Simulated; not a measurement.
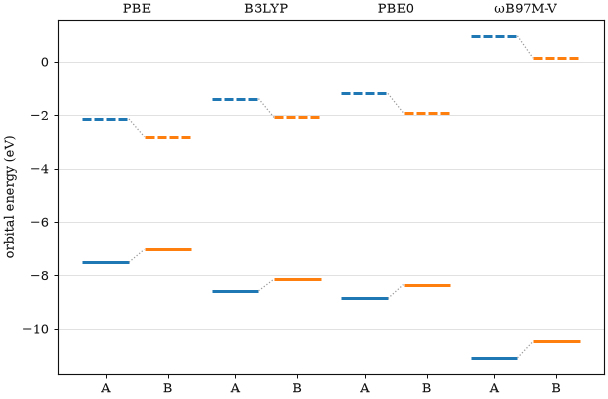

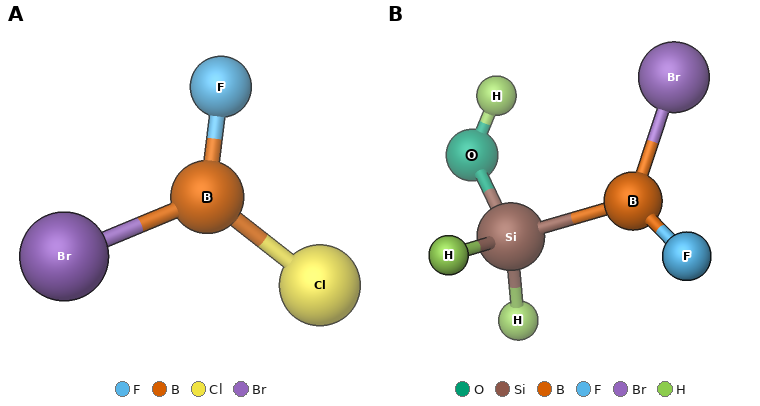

One change: A, BBrClF (SMILES FB(Cl)Br), becomes B, BSiH₃OBrF (SMILES O[SiH2]B(F)Br). Cl on B is replaced by SiH₃O (bound through Si). HOMO (solid) and LUMO (dashed) computed in def2-TZVPP at PBE0-D4/def2-TZVP geometries, both minima by their frequencies, gas phase. Empty levels above zero depend strongly on the basis.

> What does the change do to HOMO and LUMO?

PBE: the HOMO rises by 0.48 eV, the LUMO falls by 0.67 eV, and the separation goes from 5.36 to 4.21 eV. B3LYP: the HOMO rises by 0.44 eV, the LUMO falls by 0.71 eV, and the separation goes from 7.20 to 6.05 eV. PBE0: the HOMO rises by 0.52 eV, the LUMO falls by 0.73 eV, and the separation goes from 7.68 to 6.43 eV. ωB97M-V: the HOMO rises by 0.62 eV, the LUMO falls by 0.83 eV, and the separation goes from 12.06 to 10.61 eV.

> Do the functionals agree on the effect?

They agree on the direction for both levels; the HOMO shift lies between 0.44 and 0.62 eV and the LUMO shift between −0.83 and −0.67 eV, while the separations themselves differ by up to 6.7 eV between functionals.

Known limits of this run: one conformer of each flexible molecule.
